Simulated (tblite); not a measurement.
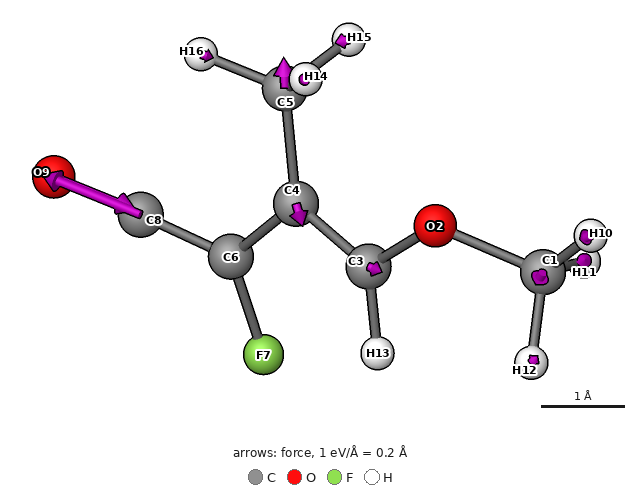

Starting geometry of C6H7FO2 with the computed forces as purple arrows. A ball-and-stick model, seen at a tilt.

Theory: GFN2-xTB geometry optimisation, gas phase in tblite. 

Question: Is this structure relaxed? If not, where do the atoms go?

Answer: It isn't relaxed: the largest force vector, on C8, is 7.15 eV/Å. The final displacements have little in common with the starting forces (cosine between the two patterns 0.11). Over 91 geometry steps the energy falls by 0.620 eV. H15 moves most after the best rigid fit: 0.96 Å. By element the largest moves are H 0.96 Å, O 0.36 Å, C 0.29 Å, F 0.23 Å. Some distances before and after: C8–O9 1.243 → 1.165 Å, C4–C5 1.458 → 1.499 Å, C5–H15 1.123 → 1.090 Å, C1–H11 1.122 → 1.095 Å. Among the angles between lasting bonds that change: C5–C4–C6 124.0° → 116.9°, O2–C1–H10 111.9° → 106.3°, O2–C1–H12 106.3° → 111.4°. Groups turn about O2–C3 by about 30°, C4–C5 by about 30°.

The GFN2-xTB geometry optimisation behind this (16 atoms in its input) took 0.56 s of wall time on one thread of Arm Neoverse V1, with a peak memory of 0.18 GiB. The host was shared with other jobs.
